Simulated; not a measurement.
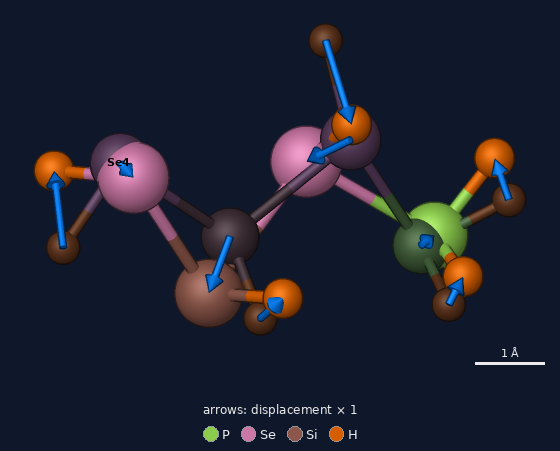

A relaxation of SiPH5Se2. The starting structure is drawn faded, the final one solid; blue arrows show the displacements, at their true length. The two geometries are superimposed by the best rigid fit.

A ball-and-stick model, seen at a tilt.

The run was meant to prepare an end point of a later path (hydrogen shift) calculation, from a guessed geometry; whether the relaxed structure still is that end point isn't judged here.

Level of theory: RKS PBE-D4/def2-SVP. (no spin polarisation; force threshold 0.02 eV/Å; at most 50 steps)

Question: Which element moves most?

Answer: Hydrogen: up to 1.35 Å, against 0.93 Å for silicon.

Question: What happened in the run?

Answer: After 27 accepted moves (28 points after the start) the energy has fallen by 266.4 kJ/mol. The largest force component goes from 2.1 to 0.02 eV/Å. The line search rejected the trial step at point 15 of the run, counted from 0. The atom that moves furthest after the best rigid fit is an H atom (1.35 Å). By element the largest moves are H 1.35 Å, Si 0.93 Å, Se 0.88 Å, P 0.32 Å. Near-neighbour distances that change, for instance: Se–Si 2.285 → 2.625 Å, P–Se 2.220 → 2.350 Å, H–Si 1.472 → 1.547 Å, H–P 1.485 → 1.442 Å. Bond angles that change, for instance: P–Se–H 152.5° → 97.8°, Se–Si–H 109.5° → 86.8°, Se–Si–Se 108.4° → 86.7°. Cost: 70 s on 2 threads of Arm Neoverse V2 (shared host), peak memory 0.18 GiB.
